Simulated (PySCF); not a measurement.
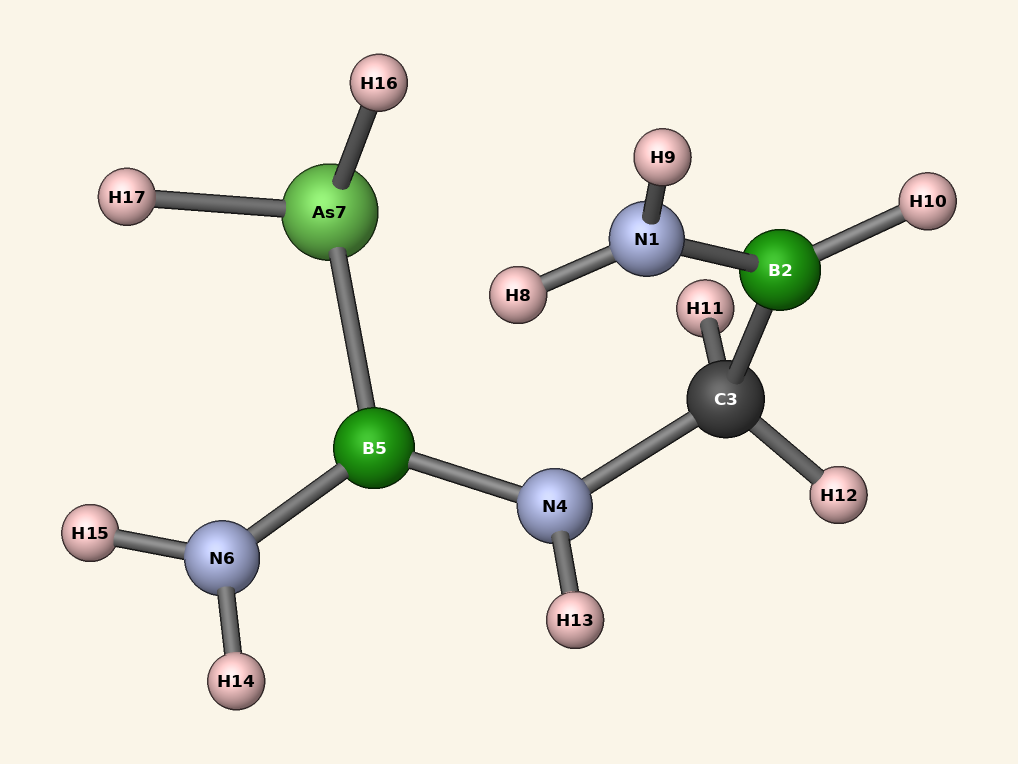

The questions are on Mulliken charges. The geometry was computed by an optimisation with GFN2-xTB. No frequency run is at hand to confirm it as a minimum. Method: PBE0/pcSseg-1, gas phase (PySCF 2.14.0).

Give the Mulliken charges atom by atom.

```csv
atom,value (e)
N1,−0.43
B2,0.24
C3,−0.21
N4,−0.54
B5,0.44
N6,−0.48
As7,−0.31
H8,0.20
H9,0.19
H10,−0.01
H11,0.15
H12,0.12
H13,0.18
H14,0.18
H15,0.19
H16,0.05
H17,0.03
```

Mulliken values depend strongly on the basis set and can even reverse the polarity of a bond. The geometry is semi-empirical. Around As, B such bond lengths and angles can be off by a tenth of an ångström or more and by several degrees, and values that hang on the shape move with them.

Cost: the PBE0/pcSseg-1 NMR shielding run behind this (17 atoms in its input) took 1.8 min of wall time on one thread of Intel Xeon at 2.5 GHz, with a peak memory of 0.99 GiB. The host was shared, so the time is rough.
